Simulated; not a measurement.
```xyz
6
charge -1, multiplicity 1
I    -0.5642   -2.8167    1.3088
C     0.0703    0.4276   -0.2704
F    -0.1513    0.6351   -1.5979
Cl    0.6800    1.9436    0.4561
H     0.8207   -0.3460   -0.1275
H    -0.8554    0.1563    0.2309
```

What structure does this define?

It has 6 atoms: 1 carbon, 2 hydrogen, 1 chlorine, 1 fluorine and 1 iodine (CH₂ClFI⁻). Judged by distances it falls into 2 fragments: I, CH2ClF. This geometry has Cs symmetry. Coordination: 1 C tetrahedral.

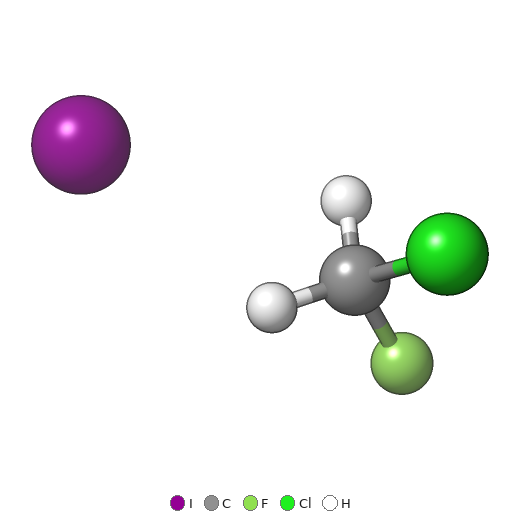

Simulated data, not a measurement (program: the program).

Time and hardware: the BHLYP-D4/def2-TZVPPD run behind this (6 atoms in its input) took 3.7 s of wall time on 4 threads (processor not recorded). The program was a development build.
